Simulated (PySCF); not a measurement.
## Atomic calculation, with input and output: Cl⁹⁺

Cl⁹⁺, configuration 1s2 2s2 2p4, multiplicity 3. Computed at this level: unrestricted B3LYP, Sapporo-DZP-2012, spin-free X2C-1e, Gaussian nucleus (PySCF).

The input:
```python
from pyscf import gto, scf, dft, mp, cc
import basis_set_exchange as bse
mol = gto.M(atom="Cl 0 0 0", charge=9, spin=2, symmetry="D2h",
            basis=gto.basis.parse(bse.get_basis("Sapporo-DZP-2012", elements=["Cl"], fmt="nwchem", header=False)),
            nucmod="G")
mf = dft.UKS(mol, xc="B3LYP").sfx2c1e()
mf.irrep_nelec = {'Ag': (2, 2), 'B1u': (1, 0), 'B2u': (1, 1), 'B3u': (1, 0)}
mf.kernel()
```

The script is an equivalent of what the driver set up; the driver started from orbitals of its own, so the log can be shorter than this script's would be, and it computed the properties (radii, ⟨L²⟩, response) afterwards. It held the occupations shell by shell, which the script's counts by irreducible representation don't always enforce.

Hardware: 1 thread of Arm Neoverse V2, 23 GiB of memory available, shared host.

Launched within a batch (the task file carries these settings):
```bash
OMP_NUM_THREADS=1 python <driver script> TASK.json OUT
```

The program's output (extracts):
```
damping factor = 0
level_shift factor = 0
DIIS = <class 'pyscf.scf.diis.CDIIS'>
diis_start_cycle = 1
diis_space = 10
diis_damp = 0
SCF conv_tol = 1e-09
SCF conv_tol_grad = None
number electrons alpha = 5  beta = 3
XC functionals = B3LYP
    P. J. Stephens, F. J. Devlin, C. F. Chabalowski, and M. J. Frisch.,  J. Phys. Chem. 98, 11623 (1994)
cycle= 1 E= -418.68064683977  delta_E= -0.00354  |g|= 0.00881  |ddm|= 0.0275
cycle= 2 E= -418.680650592774  delta_E= -3.75e-06  |g|= 0.000803  |ddm|= 0.001
cycle= 3 E= -418.680650622664  delta_E= -2.99e-08  |g|= 0.000107  |ddm|= 8.99e-05
cycle= 4 E= -418.680650623192  delta_E= -5.28e-10  |g|= 3.28e-07  |ddm|= 1.16e-05
converged SCF energy = -418.680650623192  <S^2> = 2.0003033  2S+1 = 3.0002022
```

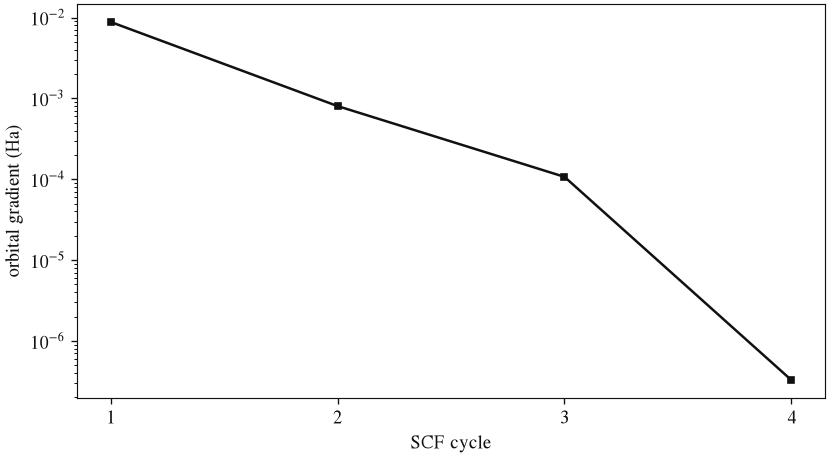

Convergence: orbital gradient against the SCF cycle. The residual falls at every step. It goes from 0.0088 to 3.3×10⁻⁷ in 4 steps.

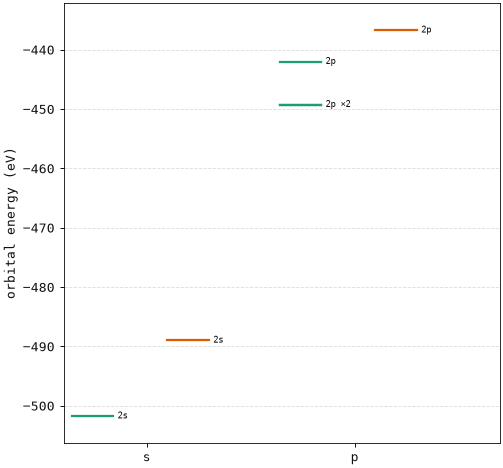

Orbital energies of the mean field, from the top down to −501.7 eV, by angular momentum, α spin at the left of each column and β at the right; ×n counts the orbitals under one label. The highest filled orbital is 2p β at −436.7 eV, the lowest empty one p β at −422.4 eV.

What the run reported:

| quantity | value |
| --- | --- |
| outcome | converged |
| total energy | −418.680651 hartree |
| ⟨S²⟩ | 2.000 |
| ⟨L²⟩ | 2.00 |
| SCF iterations | 4 |

What is odd here:

One thing in this input was made odd on purpose: basis of the neutral atom used for a highly charged ion. The program ran to the end. Its numbers are those of this setting; this run alone doesn't show how far the oddity moves them.

Time and hardware: the PySCF run behind this took 0.1 s of wall time on one thread of Arm Neoverse V2. The machine was shared with other jobs. Work shared with other runs, such as the integrals, isn't counted.
